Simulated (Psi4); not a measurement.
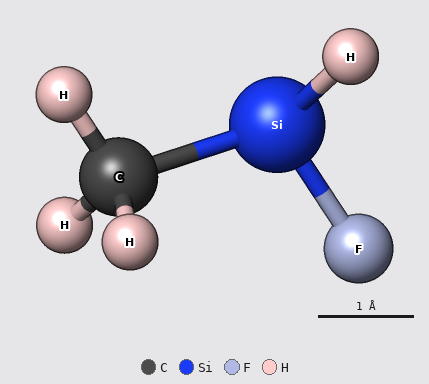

**Figure 1.** The structure (ball-and-stick view, seen at a tilt). Bond lengths as drawn: C–H 1.09 Å, C–Si 1.86 Å, F–Si 1.61 Å and H–Si 1.49 Å.

**Property calculation of CH₄FSi**

The run: property calculation of CH₄FSi, multiplicity 2, SMILES C[SiH]F. Method and program: CASSCF/def2-SVP, ROHF (Psi4 1.11).

The geometry comes from this level: PBE0-D4/def2-TZVP.

## Input (ch4fsi.dat)
```
memory 1600 MB

molecule {
  0 2
  C     -0.653500     0.389500    -0.298000
  Si     0.917400    -0.594100    -0.104100
  F      0.640700    -1.812800     0.909600
  H     -1.444900    -0.207800    -0.754100
  H     -0.470200     1.260900    -0.931700
  H     -1.000700     0.738300     0.679600
  H      2.011300     0.226000     0.498700
  units angstrom
  symmetry c1
}

set {
  basis def2-SVP
  reference rohf
  puream true
  scf_type df
  restricted_docc [12]
  active [9]
  mcscf_type df
  mcscf_maxiter 80
  mcscf_r_convergence 0.0001
  mcscf_e_convergence 1e-06
  nat_orbs true
  maxiter 150
}

e, wfn = energy("casscf", return_wfn=True)
oeprop(wfn, "DIPOLE", "QUADRUPOLE", "MULLIKEN_CHARGES", "LOWDIN_CHARGES")
```

Command:
```bash
psi4 -i ch4fsi.dat -o ch4fsi.out -n 1
```

## Log
```
Psi4 1.11 release

   => Loading Basis Set <=

    Name: DEF2-SVP
    Role: ORBITAL
    Keyword: BASIS

         ---------------------------------------------------------
                                   SCF
                             ROHF Reference
                        1 Threads,   1525 MiB Core
         ---------------------------------------------------------

  ==> Geometry <==

    Molecular point group: c1
    Full point group: C1

    Geometry (in Angstrom), charge = 0, multiplicity = 2:

       Center              X                  Y                   Z               Mass
    ------------   -----------------  -----------------  -----------------  -----------------
         C           -1.115113827748     1.093461015053    -0.461174546695    12.000000000000
         SI           0.455786172252     0.109861015053    -0.267274546695    27.976926534650
         F            0.179086172252    -1.108838984947     0.746425453305    18.998403162730
         H           -1.906513827748     0.496161015053    -0.917274546695     1.007825032230
         H           -0.931813827748     1.964861015053    -1.094874546695     1.007825032230
         H           -1.462313827748     1.442261015053     0.516425453305     1.007825032230
         H            1.549686172252     0.929961015053     0.335525453305     1.007825032230

  Running in c1 symmetry.

  Rotational constants: A =      0.75453  B =      0.22857  C =      0.18675 [cm^-1]
  Rotational constants: A =  22620.26884  B =   6852.29572  C =   5598.55578 [MHz]
  Nuclear repulsion =  106.882451970993884

  Charge       = 0
  Multiplicity = 2
  Electrons    = 33
  Nalpha       = 17
  Nbeta        = 16

  ==> Algorithm <==

  SCF Algorithm Type is DF.
  DIIS enabled.
  MOM disabled.
  Fractional occupation disabled.
  Guess Type is SAD.
  Energy threshold   = 1.00e-08
  Density threshold  = 1.00e-08
  Integral threshold = 1.00e-12

  ==> Primary Basis <==

  Basis Set: DEF2-SVP
    Blend: DEF2-SVP
    Number of shells: 32
    Number of basis functions: 66
    Number of Cartesian functions: 69
    Spherical Harmonics?: true
    Max angular momentum: 2

   => Loading Basis Set <=

    Name: (DEF2-SVP AUX)
    Role: JKFIT
    Keyword: DF_BASIS_SCF

  ==> Integral Setup <==

  DFHelper Memory: AOs need 0.013 GiB; user supplied 1.118 GiB.
  SCF_SUBTYPE=INCORE selected. In-core MEM_DF algorithm will be used.
  Using in-core AOs.

  ==> MemDFJK: Density-Fitted J/K Matrices <==

    J tasked:                   Yes
    K tasked:                   Yes
    wK tasked:                   No
    Memory [MiB]:              1144
    Algorithm:                 Core
    Schwarz Cutoff:           1E-12
    Mask sparsity (%):       0.2755
    Fitting Condition:        1E-10

   => Auxiliary Basis Set <=

  Basis Set: (DEF2-SVP AUX)
    Blend: DEF2-UNIVERSAL-JKFIT
    Number of shells: 112
    Number of basis functions: 352
    Number of Cartesian functions: 417
    Spherical Harmonics?: true
    Max angular momentum: 4

  Minimum eigenvalue in the overlap matrix is 1.2509253560E-02.
  Reciprocal condition number of the overlap matrix is 2.4079891779E-03.
    Using symmetric orthogonalization.

  ==> Pre-Iterations <==

  SCF Guess: Superposition of Atomic Densities via on-the-fly atomic UHF (no occupation information).

   -------------------------
    Irrep   Nso     Nmo
   -------------------------
     A         66      66
   -------------------------
    Total      66      66
   -------------------------

  ==> Iterations <==

                           Total Energy        Delta E     RMS |[F,P]|

   @DF-ROHF iter SAD:  -427.59069426198710   -4.27591e+02   0.00000e+00
   @DF-ROHF iter   1:  -428.29984714199725   -7.09153e-01   4.37012e-03 DIIS
   @DF-ROHF iter   2:  -428.36805445650896   -6.82073e-02   2.28377e-03 DIIS
   @DF-ROHF iter   3:  -428.38578248542956   -1.77280e-02   3.96136e-04 DIIS
   @DF-ROHF iter   4:  -428.38685809435913   -1.07561e-03   1.30308e-04 DIIS
   @DF-ROHF iter   5:  -428.38695228748543   -9.41931e-05   2.57209e-05 DIIS
   @DF-ROHF iter   6:  -428.38695688819359   -4.60071e-06   3.70130e-06 DIIS
   @DF-ROHF iter   7:  -428.38695706177953   -1.73586e-07   7.27317e-07 DIIS
   @DF-ROHF iter   8:  -428.38695706738611   -5.60658e-09   1.67978e-07 DIIS
   @DF-ROHF iter   9:  -428.38695706769374   -3.07637e-10   5.04062e-08 DIIS
   @DF-ROHF iter  10:  -428.38695706772535   -3.16049e-11   1.17435e-08 DIIS
   @DF-ROHF iter  11:  -428.38695706772694   -1.59162e-12   2.59513e-09 DIIS
  Energy and wave function converged.

  ==> Post-Iterations <==

    Orbital Energies [Eh]
    ---------------------

    Doubly Occupied:

       1A    -68.797463     2A    -26.264500     3A    -11.227816
       4A     -6.164028     5A     -4.274992     6A     -4.273401
       7A     -4.272706     8A     -1.545614     9A     -0.952541
      10A     -0.737245    11A     -0.656721    12A     -0.651593
      13A     -0.593347    14A     -0.570206    15A     -0.559543
      16A     -0.465305

    Singly Occupied:

      17A     -0.131305

    Virtual:

      18A      0.166702    19A      0.178343    20A      0.236756
      21A      0.245094    22A      0.253932    23A      0.290831
      24A      0.337652    25A      0.497922    26A      0.564759
      27A      0.578793    28A      0.589198    29A      0.642953
      30A      0.696546    31A      0.715768    32A      0.796083
      33A      0.807318    34A      0.832570    35A      0.874229
      36A      0.907673    37A      0.919149    38A      1.050534
      39A      1.113570    40A      1.144767    41A      1.470792
      42A      1.485538    43A      1.572873    44A      1.597433
      45A      1.608331    46A      1.791529    47A      1.813635
      48A      1.854464    49A      2.014219    50A      2.020887
      51A      2.046497    52A      2.119687    53A      2.253579
      54A      2.264522    55A      2.380962    56A      2.553129
      57A      2.741092    58A      2.748074    59A      3.029572
      60A      3.258151    61A      3.262894    62A      3.470613
      63A      3.475340    64A      3.552139    65A      3.568601
      66A      3.945948

    Final Occupation by Irrep:
              A
    DOCC [    16 ]
    SOCC [     1 ]
    NA   [    17 ]
    NB   [    16 ]

  @DF-ROHF Final Energy:  -428.38695706772694

   => Energetics <=

    Nuclear Repulsion Energy =            106.8824519709938841
    One-Electron Energy =                -806.1771958379081298
    Two-Electron Energy =                 270.9077867991873063
    Total Energy =                       -428.3869570677269394

Computation Completed

Properties will be evaluated at   0.000000,   0.000000,   0.000000 [a0]

Properties computed using the SCF density matrix

 Multipole Moments:

 ------------------------------------------------------------------------------------
     Multipole            Electronic (a.u.)      Nuclear  (a.u.)        Total (a.u.)
 ------------------------------------------------------------------------------------

 L = 1.  Multiply by 2.5417464519 to convert [e a0] to [Debye]
 Dipole X            :          2.5798957           -2.7379416           -0.1580460
 Dipole Y            :         -5.0016580            5.5794419            0.5777839
 Dipole Z            :          1.3121580           -1.7976210           -0.4854629
 Magnitude           :                                                    0.7710299

 ------------------------------------------------------------------------------------

	total time  =          0 seconds =       0.00 minutes
  Constructing Basis Sets for MCSCF...

   => Loading Basis Set <=

    Name: (DEF2-SVP AUX)
    Role: JKFIT
    Keyword: DF_BASIS_SCF

         ---------------------------------------------------------
                Multi-Configurational Self-Consistent Field
                            (a 'D E T C I' module)

         ---------------------------------------------------------

Warning: iopen=0,opentype!=closed. Making iopen=1

   ==> Parameters <==

    EX LEVEL       =        9      H0 BLOCKSIZE  =     1000
    VAL EX LEVEL   =        0      H0 GUESS SIZE =     1000
    H0COUPLINGSIZE =        0      H0 COUPLING   =       NO
    MAXITER        =       12      NUM PRINT     =       20
    NUM ROOTS      =        1      ICORE         =        1
    PRINT LVL      =        1      FCI           =      YES
    R CONV         = 1.00e-07      MIXED         =      YES
    E CONV         = 1.00e-06      MIXED4        =      YES
    R4S            =       NO      REPL OTF      =       NO
    DIAG METHOD    =      SEM      FOLLOW ROOT   =        0
    PRECONDITIONER = DAVIDSON      UPDATE        = DAVIDSON
    S              =   0.5000      Ms0           =       NO
    GUESS VECTOR   =  H0BLOCK      OPENTYPE      = HIGHSPIN
    COLLAPSE SIZE  =        1      HD AVG        = EVANGELISTI
    MAX NUM VECS   =       13      REF SYM       =     AUTO
    IOPEN        =      YES

    EX ALLOW       =  1  1  1  1  1  1  1  1  1
    STATE AVERAGE  =  0(1.00)

   ==> CI Orbital and Space information <==

   ------------------------------------
               Space    Total     A
   ------------------------------------
                 Nso       66    66
                 Nmo       66    66
               Ndocc       16    16
               Nsocc        1     1
   ------------------------------------
               MCSCF Spaces
   ------------------------------------
         Frozen DOCC        0     0
     Restricted DOCC       12    12
              Active        9     9
     Restricted UOCC       45    45
         Frozen UOCC        0     0
   ------------------------------------

   ==> Setting up CI strings <==

    There are 126 alpha and 126 beta strings
    The CI space requires 15876 (1.59E+04) determinants and 1 blocks

   ==> Setting up DF-MCSCF integrals <==

  DFHelper Memory: AOs need 0.013 GiB; user supplied 1.192 GiB.
  SCF_SUBTYPE=INCORE selected. In-core MEM_DF algorithm will be used.
  Using in-core AOs.

  ==> MemDFJK: Density-Fitted J/K Matrices <==

    J tasked:                   Yes
    K tasked:                   Yes
    wK tasked:                   No
    Memory [MiB]:              1220
    Algorithm:                 Core
    Schwarz Cutoff:           1E-12
    Mask sparsity (%):       0.2755
    Fitting Condition:        1E-10

   => Auxiliary Basis Set <=

  Basis Set: (DEF2-SVP AUX)
    Blend: DEF2-UNIVERSAL-JKFIT
    Number of shells: 112
    Number of basis functions: 352
    Number of Cartesian functions: 417
    Spherical Harmonics?: true
    Max angular momentum: 4

  DFHelper Memory: AOs need 0.013 GiB; user supplied 1.192 GiB.
  SCF_SUBTYPE=INCORE selected. In-core MEM_DF algorithm will be used.
  Using in-core AOs.

   ==> Starting DF-MCSCF iterations <==

           Iter         Total Energy       Delta E   Orb RMS    CI RMS  NCI NORB
   @DF-MCSCF  1:   -428.393319569655   -6.3625e-03  6.23e-04  6.20e-07    7    1  Initial CI
      Warning! Maxstep = 0.53, scaling to 0.50
   @DF-MCSCF  2:   -428.415052345250   -2.1733e-02  1.69e-03  3.28e-07   10    1  TS
   @DF-MCSCF  3:   -428.437468906664   -2.2417e-02  1.84e-03  9.67e-07   10    1  TS
   @DF-MCSCF  4:   -428.449386578642   -1.1918e-02  1.16e-03  9.19e-07   11    1  TS, DIIS
   @DF-MCSCF  5:   -428.453308437422   -3.9219e-03  6.41e-04  1.07e-06   10    1  TS, DIIS
   @DF-MCSCF  6:   -428.455350610784   -2.0422e-03  3.72e-04  4.07e-07   11    1  TS, DIIS
   @DF-MCSCF  7:   -428.455642347922   -2.9174e-04  2.46e-04  1.50e-07   10    1  TS, DIIS
   @DF-MCSCF  8:   -428.455823577458   -1.8123e-04  1.61e-04  1.78e-07   10    1  TS, DIIS
   @DF-MCSCF  9:   -428.455910014685   -8.6437e-05  9.65e-05  1.46e-07   11    1  TS, DIIS
   @DF-MCSCF 10:   -428.455917947416   -7.9327e-06  4.24e-05  7.20e-08   10    1  TS, DIIS
   @DF-MCSCF 11:   -428.455920168869   -2.2215e-06  1.77e-05  1.84e-08   11    1  TS, DIIS
   @DF-MCSCF 12:   -428.455920610803   -4.4193e-07  9.80e-06  1.06e-08   11    1  TS, DIIS

          @DF-MCSCF has converged!

   @DF-MCSCF Final Energy: -428.455920610802764

   Computing CI Natural Orbitals

   ==> Starting CI iterations <==

    H0 Block Eigenvalue = -428.45362904

    Simultaneous Expansion Method (Block Davidson Method)
    Using 1 initial trial vectors

     Iter   Root       Total Energy       Delta E      C RMS

   @CI  0:     0   -428.453629041339   -1.7092E+01   8.9839E-02
   @CI  1:     0   -428.455770518327   -2.1415E-03   2.1306E-02
   @CI  2:     0   -428.455906554885   -1.3604E-04   6.9186E-03
   @CI  3:     0   -428.455919827063   -1.3272E-05   1.5203E-03
   @CI  4:     0   -428.455920521933   -6.9487E-07   4.8536E-04 c

   ==> Energetics <==

    SCF energy =         -428.386957067726939
    Total MCSCF energy = -428.455920610802764

   ==> MCSCF root 0 information <==

    MCSCF Root 0 energy =  -428.455920521933422

   Active Space Natural occupation numbers:

         A   1.985674         A   1.982180         A   1.979442
         A   1.976928         A   1.001014         A   0.021268
         A   0.019425         A   0.019067         A   0.015001

   The 20 most important determinants:

    *   1   -0.980750  (    0,    0)  13AX 14AX 15AX 16AX 17AA
    *   2   -0.056377  (    8,   16)  13AX 14AX 16AX 17AA 19AX
    *   3   -0.051853  (   24,   37)  13AX 15AX 16AX 17AA 20AX
    *   4   -0.046905  (    2,    5)  13AX 14AX 15AX 17AA 18AX
    *   5    0.040099  (    8,   37)  13AX 14AA 15AB 16AX 17AA 19AA 20AB
    *   6    0.040081  (   24,   16)  13AX 14AB 15AA 16AX 17AA 19AB 20AA
    *   7   -0.039551  (    5,    8)  14AX 15AX 16AX 17AA 18AX
    *   8   -0.038405  (   57,   70)  13AX 14AX 15AX 17AA 21AX
    *   9   -0.033228  (    5,   70)  13AB 14AX 15AX 16AA 17AA 18AA 21AB
    *  10   -0.032976  (   57,    8)  13AA 14AX 15AX 16AB 17AA 18AB 21AA
    *  11   -0.030557  (   60,    5)  13AB 14AX 15AX 16AA 17AA 18AB 21AA
    *  12   -0.029885  (    2,   73)  13AA 14AX 15AX 16AB 17AA 18AA 21AB
    *  13   -0.028109  (   23,   36)  13AX 14AX 16AX 17AA 20AX
    *  14    0.027651  (    9,   36)  13AX 14AB 15AA 16AX 17AA 19AA 20AB
    *  15    0.027640  (   23,   17)  13AX 14AA 15AB 16AX 17AA 19AB 20AA
    *  16   -0.026536  (    2,    1)  13AX 14AX 15AX 17AX 18AA
    *  17   -0.024882  (   60,   73)  14AX 15AX 16AX 17AA 21AX
    *  18   -0.023526  (   57,    4)  13AA 14AX 15AX 16AB 17AX 21AA
    *  19   -0.020489  (   56,    5)  13AX 14AX 15AX 16AA 18AB 21AA
    *  20   -0.020160  (    9,   17)  13AX 15AX 16AX 17AA 19AX

Properties will be evaluated at   0.000000,   0.000000,   0.000000 [a0]

Properties computed using the CASSCF density matrix

 Multipole Moments:

 ------------------------------------------------------------------------------------
     Multipole            Electronic (a.u.)      Nuclear  (a.u.)        Total (a.u.)
 ------------------------------------------------------------------------------------

 L = 1.  Multiply by 2.5417464519 to convert [e a0] to [Debye]
 Dipole X            :          2.5991487           -2.7379416           -0.1387929
 Dipole Y            :         -4.9752181            5.5794419            0.6042238
 Dipole Z            :          1.3451367           -1.7976210           -0.4524843
 Magnitude           :                                                    0.7675232

 ------------------------------------------------------------------------------------

Properties will be evaluated at   0.000000,   0.000000,   0.000000 [a0]
OEProp: No title given, name of density matrix used for the following properties is 'T'

 Multipole Moments:

 ------------------------------------------------------------------------------------
     Multipole            Electronic (a.u.)      Nuclear  (a.u.)        Total (a.u.)
 ------------------------------------------------------------------------------------

 L = 1.  Multiply by 2.5417464519 to convert [e a0] to [Debye]
 Dipole X            :          2.5991487           -2.7379416           -0.1387929
 Dipole Y            :         -4.9752181            5.5794419            0.6042238
 Dipole Z            :          1.3451367           -1.7976210           -0.4524843
 Magnitude           :                                                    0.7675232

 L = 2.  Multiply by 1.3450342976 to convert [e a0^2] to [Debye ang]
 Quadrupole XX       :        -89.3888628           70.3530313          -19.0358315
 Quadrupole XY       :         42.2050213          -42.3060112           -0.1009899
 Quadrupole XZ       :        -18.4354706           18.2730006           -0.1624701
 Quadrupole YY       :       -111.0125283           90.9208393          -20.0916891
 Quadrupole YZ       :         45.2623544          -44.4071844            0.8551700
 Quadrupole ZZ       :        -54.1895453           34.6749159          -19.5146294
 Traceless XX        :         -4.5252173            5.0367691            0.5115518
 Traceless YY        :        -26.1488828           25.6045771           -0.5443057
 Traceless ZZ        :         30.6741001          -30.6413462            0.0327539

 ------------------------------------------------------------------------------------
  Mulliken Charges: (a.u.)
   Center  Symbol    Alpha    Beta     Spin     Total
       1     C     3.18359  3.15836  0.02522 -0.34195
       2    SI     7.06336  6.15151  0.91185  0.78513
       3     F     4.75237  4.73264  0.01973 -0.48501
       4     H     0.46895  0.47168 -0.00273  0.05937
       5     H     0.47382  0.47550 -0.00167  0.05068
       6     H     0.46830  0.45876  0.00953  0.07294
       7     H     0.58961  0.55155  0.03806 -0.14116

   Total alpha = 17.00000, Total beta = 16.00000, Total charge =  0.00000

  Lowdin Charges: (a.u.)
   Center  Symbol    Alpha    Beta     Spin     Total
       1     C     3.14368  3.10778  0.03590 -0.25146
       2    SI     7.15462  6.27214  0.88248  0.57325
       3     F     4.66007  4.62901  0.03106 -0.28908
       4     H     0.48567  0.48383  0.00184  0.03051
       5     H     0.48531  0.48478  0.00053  0.02991
       6     H     0.48921  0.47649  0.01272  0.03431
       7     H     0.58145  0.54597  0.03548 -0.12743

  Total alpha = 17.00000, Total beta = 16.00000, Total charge = -0.00000

    Psi4 run time: 0:00:05.67
```

## Summary

| quantity | value |
| --- | --- |
| outcome | converged |
| total energy | −428.455921 hartree |
| SCF energy | −428.386957 hartree |
| CASSCF energy | −428.455921 hartree |
| correlation energy | −0.068963 hartree |
| basis functions | 66 |
| hardware | 1 thread of Intel Xeon (Granite Rapids), 16 GiB of memory available, shared host |
| wall time | 6.6 s |
| peak memory | 0.21 GiB |

The record of the run, not the program, notes: active space taken by orbital order; may be a local solution.
